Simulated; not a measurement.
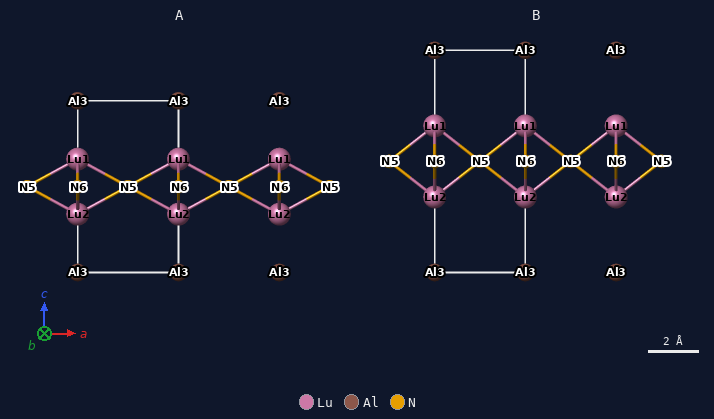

Two geometries of solid Lu2AlN3 (a generated structure, set up in P4/mmm) (coarse preliminary run), drawn at one scale. One is the start of a relaxation, the other its converged end. The picture is a ball-and-stick view of the cell of the calculation, repeated 2 × 1 × 1 with one cell outlined, seen along the b axis.

All numbers below come from an electronic-structure code, DFT PBE, scalar-relativistic, plane waves, PAW. Set-up: plane-wave cutoff 420 eV; k-point mesh 4 × 4 × 4; occupations gaussian; smearing width 0.1 eV; no spin polarisation; cell and atoms relaxed; force threshold 0.04 eV/Å; at most 70 steps.

Which of the two is the end point?

Answer. Structure B is the relaxed one. No atom moves by more than 0.005 Å relative to the cell. Cell: a = b 4.038 → 3.633 Å (−10.0 %), c 6.873 → 8.893 Å (+29.4 %). Volume +4.8 %. Some distances before and after: Al–Lu 2.336 → 3.024 Å, Lu–Lu 2.202 → 2.846 Å, Lu–N 2.300 → 2.308 Å. Among the angles between lasting bonds that change: N–Lu–N 122.8° → 103.9°, Lu–N–Lu 122.8° → 103.9°, Lu–N–Lu 57.2° → 76.1°. The space group stays P4/mmm (No. 123). After 8 accepted moves (10 points after the start) the energy has fallen by 882 meV per atom. Largest force component: 3.3 eV/Å at the start, 0.029 eV/Å at the end. The pressure goes from 13.63 to −0.06 GPa. At 2 points the geometry stayed and the basis and grid were re-selected for the new cell (energy shift of 45.8 meV per atom at most each time).

Limits of the set-up: the k-point mesh is coarse for a cell with partly filled bands.

Cost: the PBE cell relaxation behind this (6 atoms in its input) took 1.7 min of wall time on one thread of Arm Neoverse V1, with a peak memory of 0.41 GiB. The command was `dft run input.yaml --threads 1 --pin off --max-ram 2560MiB --backend cpu --events-out ev --progress --plain --runs-dir out`. The host was shared, so the time is rough. The program was a development build.
